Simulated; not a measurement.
# Where in k electrons pass: Σ3(111) grain boundary in fcc Au with Re (substitutional)

Electrons pass Σ3(111) grain boundary in fcc Au with Re (substitutional) along the stacking direction (PBE). Each point is one wave vector in the plane, which is kept on the way through; one spin is counted, at the Fermi level. The mesh has 26 × 26 points. Spin–orbit coupling is left out. The cell repeats in the plane, so there is one such atom to every 14 Å².

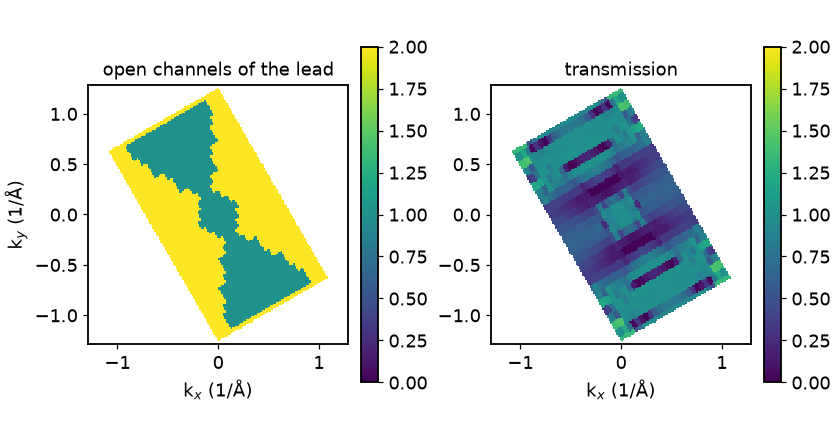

Averaged over the zone the lead offers 1.59 channels a cell and 0.65 passes, 41 %.

Unless a measurement is named, the values are calculated.

Cost of the run (SCF and transmission, PBE, ReAu37, 38 atoms, k-mesh 10×10×1, cutoff 420 eV): 24 min of wall time on 4 threads of Arm Neoverse V1, shared host.
